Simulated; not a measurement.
C₄H₉ClSi (SMILES Cl[SiH]1CCCC1)

```xyz
15

C    -0.5699    0.4696    3.1173
C     0.5295    0.3599    2.0404
C    -0.0608    0.8280    0.7000
C    -1.3938    0.0853    0.4567
Cl   -2.5696   -2.0982    2.6118
Si   -2.1149   -0.1021    2.1959
H    -3.3515    0.6800    2.4808
H    -0.3459   -0.0992    4.0330
H    -0.7082    1.5257    3.4156
H     1.4309    0.9371    2.3081
H     0.8463   -0.6955    1.9466
H     0.6500    0.6758   -0.1298
H    -0.2494    1.9164    0.7549
H    -1.2064   -0.9255    0.0528
H    -2.0502    0.6004   -0.2624
```

Geometry: r2SCAN-D4/def2-SVP.

These are results of an electronic-structure code, isolated molecule in a Gaussian basis; Kohn-Sham density functional theory, functional PBE0, not measurements.

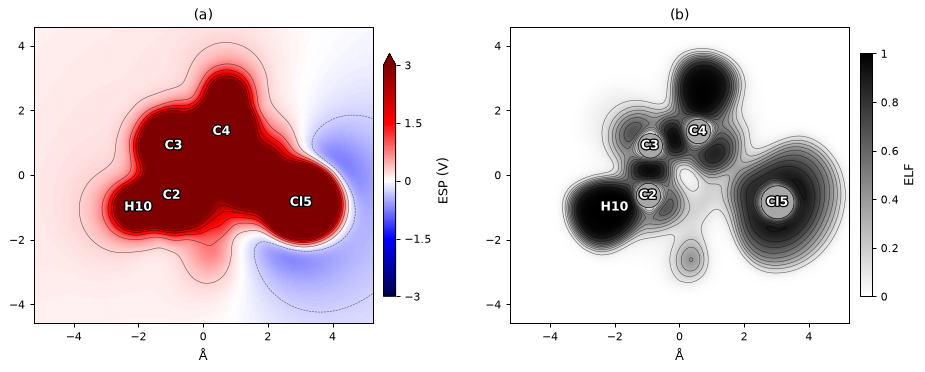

Figure 1. (a) electrostatic potential; (b) electron localisation function on the plane of atoms C2, C3 and C4. Grey discs cover the atomic cores in the ELF map.

### Read the bonding off the picture.

The plane passes through C, Cl and H nuclei. C–C (1.54 Å): the ELF peaks at about 0.95 between the atoms; a covalent bond. C–H (1.10 Å): the ELF climbs to about 1 towards the hydrogen, as it does in any bond to H; an ordinary covalent bond to hydrogen. The ELF also peaks beside Cl5, away from the bonds: lone-pair regions. In this plane, outside the dense part of the molecule, the potential is most negative (−0.7 V) near Cl5.

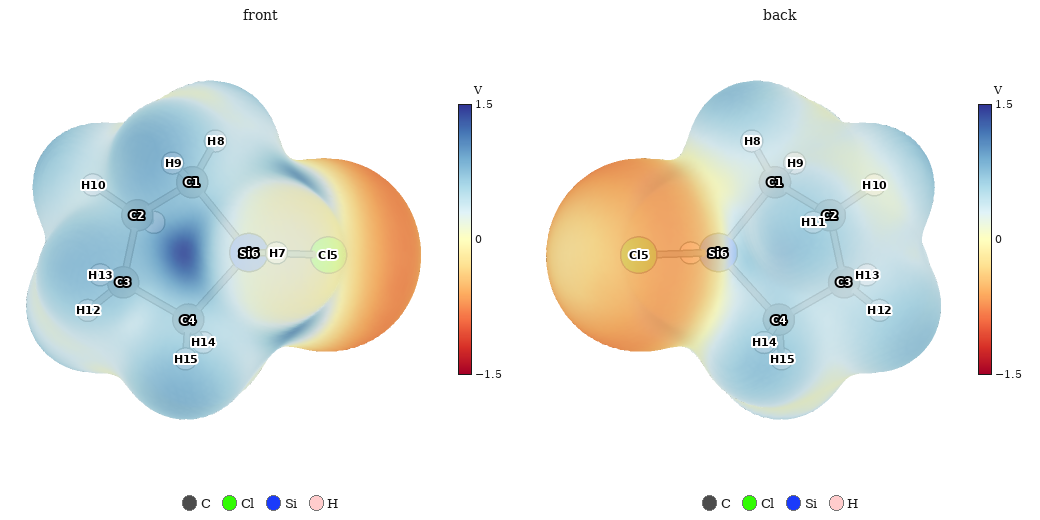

Figure 2. The electrostatic potential painted on the density surface at 0.002 e/bohr³, seen from the front and from behind; the colour scale runs from red (negative) to blue (positive).

### Describe the electrostatic potential map.

The most negative region (about −0.7 V, or −16 kcal/mol for a unit charge) lies over Cl5, the most positive (about +1.2 V, or +28 kcal/mol for a unit charge) over Si6.

### How polar is the molecule by this calculation?

Its dipole moment is 2.32 D.

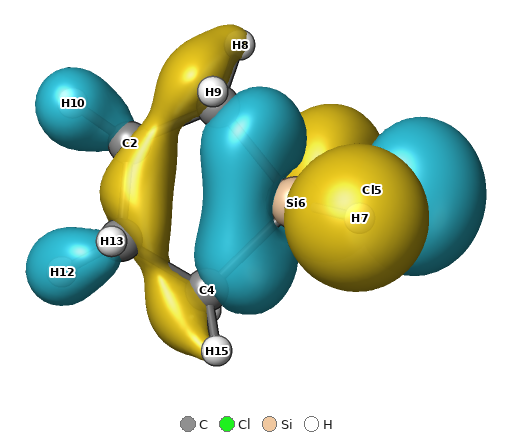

Figure 3. The HOMO−1 at ±0.08 Å⁻³ᐟ² (yellow and cyan are the two phases), seen across its widest extent.

### Describe this orbital and give its energy.

It lies mainly on Cl5 (about 45 %), Si6 (about 15 %), H7 (about 15 %), C1 (about 5 %) and C4 (about 5 %). Its energy is −8.46 eV.

Timing: the run behind this (15 atoms in its input) took 4.8 s on 4 threads of Arm Neoverse V2. Command: `dft run input.yaml --threads 4 --pin off --max-ram 7830MiB --events-out events.jsonl --progress --plain --runs-dir runs`. The host was shared with other jobs. The program was a development build.
